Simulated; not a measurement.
# CsSi2: a trial structure relaxed, part 3 of 4

Where does CsSi2 go from the start given, marcasite type (Pnnm, No. 58)?

DFT PBE, scalar-relativistic, plane waves, PAW. Earlier steps stand in the parts before.

### 4 Coarse relaxation (candidate A)

input.yaml reads:

```yaml
crystal:
  lattice:
    - [-1.8138355801, 3.3707952751, 4.8413089878]
    - [1.8138355801, -3.3707952751, 4.8413089878]
    - [1.8138355801, 3.3707952751, -4.8413089878]
  atoms:
    - { symbol: Cs, position: [0.0, 0.0, 0.0] }
    - { symbol: Si, position: [0.6120570648, 0.6120570648, 0.0] }
    - { symbol: Si, position: [0.3879429352, 0.3879429352, 0.0] }
basis:
  ecutwfc: 420
kpoints:
  mp_grid: { grid: [6, 6, 6] }
hamiltonian:
  xc: pbe
scf:
  occupations: { method: gaussian, width: 0.1 }
  lower_state_search: "off"
output:
  forces: true
  stress: true
  eigenvalues: true
relax:
  adjacent_minimum: "off"
  f_tol: 0.04
  max_steps: 70
  cell: { stress_tol: 0.4 }
```

On the command line:

```console
$ dft run input.yaml --threads 1 --pin off --max-ram 2560MiB --backend cpu --events-out ev --progress --plain --runs-dir out
```

Standard output:

```text
Warning: RAYON_NUM_THREADS=1 ignored (pool sized by the plan → 1); use --threads N
Engine: dft, aarch64-unknown-linux-gnu
Pseudopotentials: kind: paw
Pseudopotential: Cs, paw, valence charge 9, recommended cutoff 420 eV (normal), Cs.paw
Pseudopotential: Si, paw, valence charge 4, recommended cutoff 420 eV (normal), Si.paw
Functional definition: PBE
  parameter kappa = 0.804
  parameter beta = 0.06672455060314922
  exchange = pbe_x(kappa = kappa, mu = beta*pi^2/3)
  correlation = pbe_c(beta = beta)
Crystal: 3 atoms, lattice volume = 118.400 Å³
Basis set: ecut = 420 eV, 2317 PW (Γ), exchange–correlation on 90×90×90 points (8 copies of the dense FFT grid, shifted against one another)
Bands: 13, of which v1, the nominal top of the filled ones, is band 9 counted from 1 (8 counted from 0)
Symmetry: 8 space group operations
Space group: Immm (ITA 71), of the structure as read, at distance tolerance 4.9e-5 Å
k-points: 46 of 216
Non-local potential: Cs, projectors of the file, l = 0: 3, l = 1: 2, l = 2: 2, l = 3: 2
Non-local potential: Si, projectors of the file, l = 0: 2, l = 1: 2, l = 2: 2
PAW form: soft (Blöchl's): semilocal exchange-correlation on the pseudo side does not see the compensation charge
PAW one-centre angular grid: Cs, 194 points (default); XC on 64 Gauss nodes
PAW one-centre angular grid: Si, 110 points (default); XC on 64 Gauss nodes
Initial density: superposition of atomic densities (neutral atoms: chi_scale 0, normalization atom), corrected by the library's trained network
Initial wavefunctions: pseudopotential atomic-orbital guess
Functional: x = pbe(κ = 0.804, μ = 0.2195149727645171), c = pbe(β = 0.06672455060314922)
SCF iter   1: F=—  HF=-6940.113922 eV  |F-HF|=—  |Δ(HF+E_count)|=         —  Δρ=6.30e-3  dr2=7.79e-2  ethr=1.77e-3  ⟨swp⟩=6.7  Hψ=4077  notcnv=0
preconditioner: auto → none  [insulator: Δε(μ)=0.133 eV  Ē_g=8.303 eV  σ=0.100 eV  W_gap=0.64  n_scr=16 (ndim 8)  ℏωp=13.2 eV  f_vac=0.000  D(μ)=0.29/eV (n_scr^D=0)  ε∞_Penn≈3.5]
SCF iter   2: F=—  HF=-6940.089707 eV  |F-HF|=—  |Δ(HF+E_count)|=   2.42e-2  Δρ=2.18e-3  dr2=9.10e-3  ethr=4.58e-4  ⟨swp⟩=1.1  Hψ=970  notcnv=0  defer=1
SCF iter   3: F=—  HF=-6940.087453 eV  |F-HF|=—  |Δ(HF+E_count)|=   2.25e-3  Δρ=1.67e-4  dr2=5.61e-5  ethr=5.35e-5  ⟨swp⟩=2.0  Hψ=792  notcnv=0  defer=1
SCF iter   4: F=—  HF=-6940.087478 eV  |F-HF|=—  |Δ(HF+E_count)|=   2.57e-5  Δρ=7.69e-5  dr2=8.17e-6  ethr=3.30e-7  ⟨swp⟩=2.2  Hψ=952  notcnv=0  defer=1
SCF iter   5: F=—  HF=-6940.087486 eV  |F-HF|=—  |Δ(HF+E_count)|=   7.33e-6  Δρ=2.49e-5  dr2=1.16e-6  ethr=4.81e-8  ⟨swp⟩=2.3  Hψ=855  notcnv=0  defer=1
SCF iter   6: F=-6940.087487 eV  HF=-6940.087487 eV  |F-HF|=5.21e-8  |Δ(HF+E_count)|=   8.31e-7  Δρ=6.42e-6  dr2=5.91e-8  ethr=5.88e-10  ⟨swp⟩=5.5  Hψ=3493  notcnv=0
SCF 1 converged in 6 iterations: F = -6940.087487 eV  dr2 = 5.91e-8
relax step   1: F+E_penalty+E_count = -6940.08748668 eV  Δ(F+E_penalty+E_count) = +0.000e0 eV  max|allowed force component| = 5.484e-1 eV/Å  Δτ_max = 0.0000 Å  P = +0.315 GPa  Ω = 118.400 Å³  (6 SCF iters, dr2 threshold 1.00e-7 eV, accepted)
Crystal: 3 atoms, lattice volume = 116.510 Å³
Basis set: ecut = 420 eV, 2271 PW (Γ), exchange–correlation on 90×90×90 points (8 copies of the dense FFT grid, shifted against one another)
Initial density: handed on by an earlier stage of this run
Initial wavefunctions: those handed on with the density
iter 1 solved again at ethr=2.40e-5 eV; its pass at ethr=3.10e-3 eV (dr2=4.08e-3 eV) is discarded
SCF iter   1: F=—  HF=-6940.135575 eV  |F-HF|=—  |Δ(HF+E_count)|=         —  Δρ=1.60e-3  dr2=4.18e-3  ethr=2.40e-5  ⟨swp⟩=1.6  Hψ=4697  notcnv=0
preconditioner: auto → Kerker (q_TF=auto, 1.980 Å⁻¹)  [metal: Δε(μ)=0.014 eV  Ē_g=8.314 eV  σ=0.100 eV  W_gap=0.08  n_scr=12 (ndim 8)  ℏωp=13.3 eV  f_vac=0.000  D(μ)=1.03/eV (n_scr^D=4)]
SCF iter   2: F=—  HF=-6940.134716 eV  |F-HF|=—  |Δ(HF+E_count)|=   8.58e-4  Δρ=8.64e-4  dr2=1.30e-3  ethr=2.40e-5  ⟨swp⟩=1.0  Hψ=598  notcnv=0
SCF iter   3: F=—  HF=-6940.134410 eV  |F-HF|=—  |Δ(HF+E_count)|=   3.06e-4  Δρ=1.37e-4  dr2=4.33e-5  ethr=7.64e-6  ⟨swp⟩=2.1  Hψ=826  notcnv=0
SCF iter   4: F=—  HF=-6940.134417 eV  |F-HF|=—  |Δ(HF+E_count)|=   6.49e-6  Δρ=3.28e-5  dr2=3.02e-6  ethr=2.55e-7  ⟨swp⟩=2.2  Hψ=940  notcnv=0
SCF iter   5: F=—  HF=-6940.134418 eV  |F-HF|=—  |Δ(HF+E_count)|=   1.12e-6  Δρ=1.13e-5  dr2=4.76e-7  ethr=1.76e-9  ⟨swp⟩=6.9  Hψ=3297  notcnv=0
SCF iter   6: F=-6940.134418 eV  HF=-6940.134418 eV  |F-HF|=8.45e-9  |Δ(HF+E_count)|=   1.23e-7  Δρ=3.22e-6  dr2=3.01e-8  ethr=1.76e-9  ⟨swp⟩=5.3  Hψ=2676  notcnv=0
SCF 2 converged in 6 iterations: F = -6940.134418 eV  dr2 = 3.01e-8
relax step   2: F+E_penalty+E_count = -6940.13441819 eV  Δ(F+E_penalty+E_count) = -4.693e-2 eV  max|allowed force component| = 1.851e-1 eV/Å  Δτ_max = 0.0102 Å  P = -0.203 GPa  Ω = 116.510 Å³  energy of the carried Pulay correction = +7.748e-5 eV  (6 SCF iters, dr2 threshold 3.00e-7 eV, accepted)
Crystal: 3 atoms, lattice volume = 111.831 Å³
Basis set: ecut = 420 eV, 2171 PW (Γ), exchange–correlation on 90×90×90 points (8 copies of the dense FFT grid, shifted against one another)
iter 1 solved again at ethr=1.06e-4 eV; its pass at ethr=3.10e-3 eV (dr2=1.80e-2 eV) is discarded
SCF iter   1: F=—  HF=-6940.187103 eV  |F-HF|=—  |Δ(HF+E_count)|=         —  Δρ=3.38e-3  dr2=1.88e-2  ethr=1.06e-4  ⟨swp⟩=1.0  Hψ=4619  notcnv=0
preconditioner: auto → Kerker (q_TF=auto, 1.993 Å⁻¹)  [metal: Δε(μ)=0.075 eV  Ē_g=8.415 eV  σ=0.100 eV  W_gap=0.37  n_scr=12 (ndim 8)  ℏωp=13.6 eV  f_vac=0.000  D(μ)=1.52/eV (n_scr^D=6)]
SCF iter   2: F=—  HF=-6940.183292 eV  |F-HF|=—  |Δ(HF+E_count)|=   3.81e-3  Δρ=1.92e-3  dr2=6.66e-3  ethr=1.06e-4  ⟨swp⟩=1.0  Hψ=598  notcnv=0
SCF iter   3: F=—  HF=-6940.181553 eV  |F-HF|=—  |Δ(HF+E_count)|=   1.74e-3  Δρ=3.23e-4  dr2=1.51e-4  ethr=3.92e-5  ⟨swp⟩=2.4  Hψ=921  notcnv=0
SCF iter   4: F=—  HF=-6940.181605 eV  |F-HF|=—  |Δ(HF+E_count)|=   5.22e-5  Δρ=8.77e-5  dr2=1.79e-5  ethr=8.87e-7  ⟨swp⟩=2.5  Hψ=924  notcnv=0
SCF iter   5: F=—  HF=-6940.181608 eV  |F-HF|=—  |Δ(HF+E_count)|=   2.97e-6  Δρ=2.23e-5  dr2=1.24e-6  ethr=1.05e-7  ⟨swp⟩=2.8  Hψ=982  notcnv=0
SCF iter   6: F=-6940.181609 eV  HF=-6940.181609 eV  |F-HF|=3.06e-8  |Δ(HF+E_count)|=   9.33e-7  Δρ=5.95e-6  dr2=1.04e-7  ethr=1.76e-9  ⟨swp⟩=6.3  Hψ=3261  notcnv=0
SCF 3 converged in 6 iterations: F = -6940.181609 eV  dr2 = 1.04e-7
relax step   3: F+E_penalty+E_count = -6940.18160924 eV  Δ(F+E_penalty+E_count) = -4.719e-2 eV  max|allowed force component| = 9.687e-2 eV/Å  Δτ_max = 0.0121 Å  P = -0.443 GPa  Ω = 111.831 Å³  energy of the carried Pulay correction = +2.747e-4 eV  (6 SCF iters, dr2 threshold 3.00e-7 eV, accepted)
Crystal: 3 atoms, lattice volume = 105.352 Å³
Basis set: ecut = 420 eV, 2083 PW (Γ), exchange–correlation on 90×90×90 points (8 copies of the dense FFT grid, shifted against one another)
iter 1 solved again at ethr=1.02e-4 eV; its pass at ethr=3.10e-3 eV (dr2=1.73e-2 eV) is discarded
SCF iter   1: F=—  HF=-6940.205143 eV  |F-HF|=—  |Δ(HF+E_count)|=         —  Δρ=3.36e-3  dr2=1.83e-2  ethr=1.02e-4  ⟨swp⟩=1.1  Hψ=4639  notcnv=0
preconditioner: auto → none  [metal: Δε(μ)=0.024 eV  Ē_g=8.541 eV  σ=0.100 eV  W_gap=0.13  n_scr=8 (ndim 8)  ℏωp=14.0 eV  f_vac=0.000  D(μ)=2.00/eV (n_scr^D=8)]
SCF iter   2: F=—  HF=-6940.199218 eV  |F-HF|=—  |Δ(HF+E_count)|=   5.93e-3  Δρ=1.09e-3  dr2=1.70e-3  ethr=1.02e-4  ⟨swp⟩=2.2  Hψ=821  notcnv=0
SCF iter   3: F=—  HF=-6940.198788 eV  |F-HF|=—  |Δ(HF+E_count)|=   4.30e-4  Δρ=1.72e-4  dr2=2.29e-5  ethr=9.97e-6  ⟨swp⟩=2.5  Hψ=1016  notcnv=0
SCF iter   4: F=—  HF=-6940.198786 eV  |F-HF|=—  |Δ(HF+E_count)|=   2.09e-6  Δρ=5.20e-5  dr2=2.07e-6  ethr=1.34e-7  ⟨swp⟩=2.1  Hψ=926  notcnv=0
SCF iter   5: F=—  HF=-6940.198787 eV  |F-HF|=—  |Δ(HF+E_count)|=   1.53e-6  Δρ=1.44e-5  dr2=6.76e-7  ethr=1.22e-8  ⟨swp⟩=2.6  Hψ=925  notcnv=0
SCF iter   6: F=-6940.198787 eV  HF=-6940.198787 eV  |F-HF|=5.76e-9  |Δ(HF+E_count)|=   1.62e-7  Δρ=3.39e-6  dr2=1.26e-8  ethr=1.76e-9  ⟨swp⟩=6.4  Hψ=3109  notcnv=0
SCF 4 converged in 6 iterations: F = -6940.198787 eV  dr2 = 1.26e-8
relax step   4: F+E_penalty+E_count = -6940.19878714 eV  Δ(F+E_penalty+E_count) = -1.718e-2 eV  max|allowed force component| = 1.995e-2 eV/Å  Δτ_max = 0.0212 Å  P = -0.078 GPa  Ω = 105.352 Å³  energy of the carried Pulay correction = +5.614e-4 eV  (6 SCF iters, dr2 threshold 3.00e-7 eV, accepted)
Crystal: 3 atoms, lattice volume = 106.426 Å³
Basis set: ecut = 420 eV, 2091 PW (Γ), exchange–correlation on 90×90×90 points (8 copies of the dense FFT grid, shifted against one another)
iter 1 solved again at ethr=1.27e-5 eV; its pass at ethr=3.10e-3 eV (dr2=2.16e-3 eV) is discarded
SCF iter   1: F=—  HF=-6940.202724 eV  |F-HF|=—  |Δ(HF+E_count)|=         —  Δρ=1.15e-3  dr2=2.12e-3  ethr=1.27e-5  ⟨swp⟩=2.1  Hψ=4598  notcnv=0
preconditioner: auto → none  [metal: Δε(μ)=0.084 eV  Ē_g=8.491 eV  σ=0.100 eV  W_gap=0.44  n_scr=8 (ndim 8)  ℏωp=13.9 eV  f_vac=0.000  D(μ)=1.79/eV (n_scr^D=6)]
SCF iter   2: F=—  HF=-6940.202062 eV  |F-HF|=—  |Δ(HF+E_count)|=   6.62e-4  Δρ=3.51e-4  dr2=1.88e-4  ethr=1.25e-5  ⟨swp⟩=2.0  Hψ=891  notcnv=0
SCF iter   3: F=—  HF=-6940.202004 eV  |F-HF|=—  |Δ(HF+E_count)|=   5.80e-5  Δρ=5.74e-5  dr2=3.84e-6  ethr=1.11e-6  ⟨swp⟩=2.5  Hψ=1026  notcnv=0
SCF iter   4: F=—  HF=-6940.202005 eV  |F-HF|=—  |Δ(HF+E_count)|=   5.92e-7  Δρ=2.19e-5  dr2=6.68e-7  ethr=2.26e-8  ⟨swp⟩=2.0  Hψ=797  notcnv=0
iter 5 did not close the SCF: its close was put off for the readings that it lacked (scf_convergence_deferred on its scf_iter line)
SCF iter   5: F=-6940.202005 eV  HF=-6940.202005 eV  |F-HF|=1.47e-8  |Δ(HF+E_count)|=   6.34e-8  Δρ=6.60e-6  dr2=4.20e-8  ethr=3.93e-9  ⟨swp⟩=2.1  Hψ=826  notcnv=0
SCF iter   6: F=-6940.202005 eV  HF=-6940.202005 eV  |F-HF|=6.08e-10  |Δ(HF+E_count)|=   2.35e-8  Δρ=8.50e-7  dr2=5.79e-10  ethr=2.47e-10  ⟨swp⟩=2.0  Hψ=2122  notcnv=0
the search or the solves at the SCF's close seem to have found levels that the self-consistency loop had missed (the run counts 1). By its estimate they hold under 1e-12 electrons; where the run keeps them, the occupations were computed again with them
SCF 5 converged in 6 iterations: F = -6940.202005 eV  dr2 = 5.79e-10
relax step   5: F+E_penalty+E_count = -6940.20200498 eV  Δ(F+E_penalty+E_count) = -3.218e-3 eV  max|allowed force component| = 3.464e-2 eV/Å  Δτ_max = 0.0020 Å  P = -0.217 GPa  Ω = 106.426 Å³  energy of the carried Pulay correction = +5.127e-4 eV  (6 SCF iters, dr2 threshold 3.00e-7 eV, accepted)
Initial wavefunctions: pseudopotential atomic-orbital guess (no wavefunctions were taken with the density)
iter 1 solved again at ethr=1.45e-6 eV; its pass at ethr=3.10e-3 eV (dr2=2.47e-4 eV) is discarded
SCF iter   1: F=—  HF=-6940.201849 eV  |F-HF|=—  |Δ(HF+E_count)|=         —  Δρ=2.60e-5  dr2=6.59e-8  ethr=1.45e-6  ⟨swp⟩=3.0  Hψ=5619  notcnv=0
eigensolver tolerance schedule: the retry pair's looser diagonalisation over-reported the residual by 3742.77 of it (diagonalisation noise at an unbounded share of the residual, at the tolerance the schedule requests for it); recorded, not acted on — ethr = c·dr2/N_el stays at c = 1.0e-1
preconditioner: auto → none  [metal: Δε(μ)=0.092 eV  Ē_g=8.491 eV  σ=0.100 eV  W_gap=0.48  n_scr=8 (ndim 8)  ℏωp=13.9 eV  f_vac=0.000  D(μ)=1.82/eV (n_scr^D=6)]
SCF iter   2: F=—  HF=-6940.201826 eV  |F-HF|=—  |Δ(HF+E_count)|=   2.31e-5  Δρ=1.33e-5  dr2=1.72e-8  ethr=3.88e-10  ⟨swp⟩=2.8  Hψ=1155  notcnv=0
SCF iter   3: F=—  HF=-6940.201826 eV  |F-HF|=—  |Δ(HF+E_count)|=   4.13e-7  Δρ=1.39e-6  dr2=3.51e-9  ethr=1.01e-10  ⟨swp⟩=2.0  Hψ=990  notcnv=0
iter 4 did not close the SCF: its close was put off for the readings that it lacked (scf_convergence_deferred on its scf_iter line)
SCF iter   4: F=-6940.201826 eV  HF=-6940.201826 eV  |F-HF|=4.37e-11  |Δ(HF+E_count)|=  8.33e-10  Δρ=3.18e-7  dr2=7.59e-11  ethr=2.07e-11  ⟨swp⟩=2.0  Hψ=756  notcnv=0
iter 5 did not close the SCF: its close was put off for the readings that it lacked (scf_convergence_deferred on its scf_iter line)
SCF iter   5: F=-6940.201826 eV  HF=-6940.201826 eV  |F-HF|=1.27e-11  |Δ(HF+E_count)|=  5.28e-11  Δρ=1.52e-7  dr2=1.16e-11  ethr=1.00e-12  ⟨swp⟩=2.0  Hψ=976  notcnv=0
SCF iter   6: F=-6940.201826 eV  HF=-6940.201826 eV  |F-HF|=0.00e0  |Δ(HF+E_count)|=  1.36e-11  Δρ=1.31e-8  dr2=1.20e-13  ethr=1.00e-12  ⟨swp⟩=2.0  Hψ=1768  notcnv=0
SCF 6 converged in 6 iterations: F = -6940.201826 eV  dr2 = 1.20e-13
relax step   6: F+E_penalty+E_count = -6940.20182603 eV  Δ(F+E_penalty+E_count) = +1.789e-4 eV  max|allowed force component| = 3.461e-2 eV/Å  Δτ_max = 0.0000 Å  P = -0.219 GPa  Ω = 106.426 Å³  stress off target by 2.66e-1 GPa  SCF on the basis re-selected at this cell (its energy is not comparable with the rows above)  (6 SCF iters)
basis re-selected at this cell: Δ(F+E_penalty+E_count) = +1.789e-4 eV, ΔP = -0.003 GPa vs the last step (what re-selecting the basis moved, of the pressure what is left beyond the Pulay correction that the steps carried, after the strain that the cell walked since its last selection, with what the two solves' SCF thresholds leave and, on support functions, any second-order correction that the steps lacked; it is no measure of the basis error at this ecutwfc). This SCF's stress stands 2.66e-1 GPa from its target on what of the cell is left free (relax.cell.stress_tol is 4.00e-1 GPa) and its largest allowed force component is 3.46e-2 eV/Å (relax.f_tol is 4.00e-2 eV/Å): within both
SCF converged after 6 iterations
Free energy (F): -6940.201826 eV
Harris-Foulkes:  -6940.201826 eV  (|F-HF|=0.00e0)
Internal energy: -6940.192714 eV  (E = F + TS)
E sigma→0 (E₀):  -6940.197270 eV
Entropy (-TS):   -0.009112 eV (-3.037 meV/atom)
Fermi energy:    4.319503 eV
--- Per-component energies (eV) ---
  E_band       = -55.622602
  E_kinetic    = 216.734383
  E_local      = -341.057328  (includes V_loc(G=0)·N_el)
  E_nonlocal   = 82.284265
  E_hartree    = 113.335695
  E_xc         = -281.832589
  E_vxc        = -215.924989  (∫ρ·V_xc dr)
  E_paw        = -6090.901861  (= ΣΔE_a)
  E_vpaw       = -24.330336  (= ΣTr[D̂ρ^β])
  E_aug_tail   = 0.000013  (compensation charges beyond the density's cutoff)
  E_ewald      = -638.755293
  E_smearing   = -0.009112  (= −TS)
  E_closure    = 0.000000  (closes the sum)
  Σ components = -6940.201826   (vs F -6940.201826, Δ=0.00e0)
--- Forces (eV/Å), atoms counted from 1 ---
  atom   1  Cs     0.00000000     0.00000000     0.00000000
  atom   2  Si     0.00000000     0.00000000    -0.03460817
  atom   3  Si     0.00000000    -0.00000000     0.03460817
  max |Σ_I F_I| component: 0.00e0 eV/Å
--- Stress (GPa, compression-positive) ---
       -0.261426       0.000000       0.000000
        0.000000      -0.130322      -0.000000
        0.000000      -0.000000      -0.265899
  P = ⅓ Tr σ = -0.2192 GPa (-2.192 kbar)
--- Band table (eV; the first three rows and the last of 46) ---
  k-point 0: bands = ["-18.1735", "-4.9469", "-4.9397", "-4.6258", "-2.8035", "-0.7158", "2.2114", "3.6198", "3.8786", "7.4942", "8.0527", "8.4715", "8.8456"]
  k-point 1: bands = ["-18.0113", "-4.9211", "-4.7970", "-4.2290", "-3.9299", "-0.4356", "2.4956", "3.5974", "4.4235", "5.6997", "7.9471", "8.7922", "8.8536"]
  k-point 2: bands = ["-17.6526", "-5.9580", "-4.5234", "-4.4673", "-3.2855", "0.3581", "2.6237", "3.6439", "4.0358", "5.0140", "6.0651", "7.8053", "8.2197"]
  k-point 45: bands = ["-18.1711", "-5.1049", "-4.9824", "-4.4809", "-2.8059", "-1.0593", "2.9391", "3.2122", "6.2280", "7.4404", "7.9519", "8.3259", "8.6947"]
--- Relaxed structure (5 steps of the walk, 5 accepted, 1 SCFs on fresh bases) ---
  F+E_penalty+E_count = -6940.20182603 eV   max|allowed force component| = 3.461e-2 eV/Å   (the final SCF, on the basis selected at the relaxed cell)
  cell:  # Å, volume = 106.4258 Å³
    - [-1.610321845057053, 3.4489891214716883, 4.790515457225716]
    - [1.610321845057053, -3.4489891214716883, 4.790515457225716]
    - [1.610321845057053, 3.4489891214716883, -4.790515457225716]
  atoms:
    - { symbol: Cs, position: [5.96717731477336e-35, 2.2651180840166475e-33, 2.2054463108689138e-33] }
    - { symbol: Si, position: [0.6167565166321024, 0.6167565166321024, -5.0986737077297875e-33] }
    - { symbol: Si, position: [0.38324348336789754, 0.38324348336789754, -5.328854638751998e-33] }
```

Wall time 35 s (1 thread of Arm Neoverse V1, shared host); peak memory 0.43 GiB.

Step by step:

```
step  energy from step 1 (eV/cell)  largest force component (eV/Å)  pressure (GPa)  volume (Å³)
   1                        0.0000                          0.5484            0.31       118.40
   2                       -0.0469                          0.1851           -0.20       116.51
   3                       -0.0941                          0.0969           -0.44       111.83
   4                       -0.1113                          0.0199           -0.08       105.35
   5                       -0.1145                          0.0346           -0.22       106.43
   6                       -0.1143                          0.0346           -0.22       106.43
```

Step 1 is the start. Step 6 repeats the geometry before it on a plane-wave basis chosen anew for that cell, so its energy need not be comparable with the rows above.

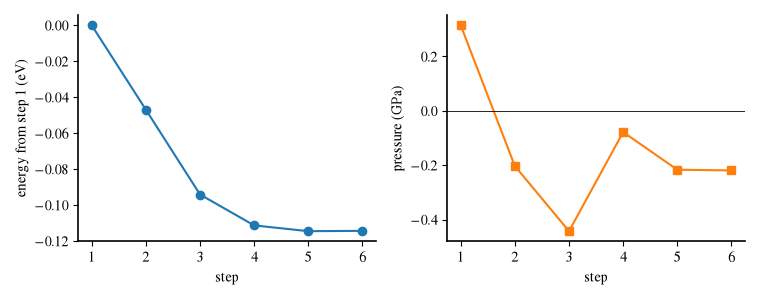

Energy and pressure along the relaxation.

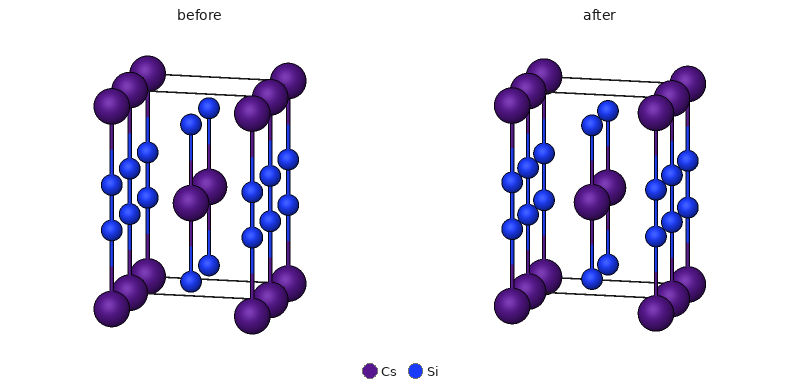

The structure before (left) and after (right) the relaxation, drawn at the same scale.

Lengths and angles in the start's conventional setting:

|  | before | after | change |
| --- | --- | --- | --- |
| a (Å) | 3.628 | 3.221 | -11.2 % |
| b (Å) | 6.742 | 6.898 | +2.3 % |
| c (Å) | 9.683 | 9.581 | -1.0 % |
| volume (Å³/atom) | 39.47 | 35.48 | -10.1 % |
| shortest distance (Å) | 2.170 | 2.237 | +3.1 % |
| space group (0.01 Å) | Immm | Immm | same |

The run keeps the 8 symmetry operations of the start, so it could not have lowered the symmetry.

(Continued in part 4 of 4.)
